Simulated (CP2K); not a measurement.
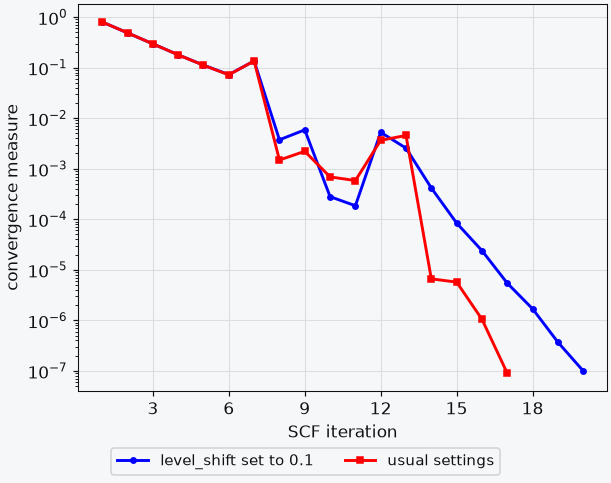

Two SCF runs that differ in one setting.
- system: C₃H₇BS (SMILES C=CBSC)
- method: RHF AM1 (CP2K 2026.2)

Q: How did each SCF end?

A: “usual settings” converged in 17 iterations. “level_shift set to 0.1” converged in 20 iterations. A level shift pushes the empty orbitals up, which shortens each step: safer, but slower. Both end at the same energy within 1 meV.

Cost: of two timed runs behind this (inputs of 12 atoms), the shorter needed 0.26 s of wall time and the longer 0.28 s, on one thread of Arm Neoverse V1. The hosts were shared with other jobs, which can slow a run.
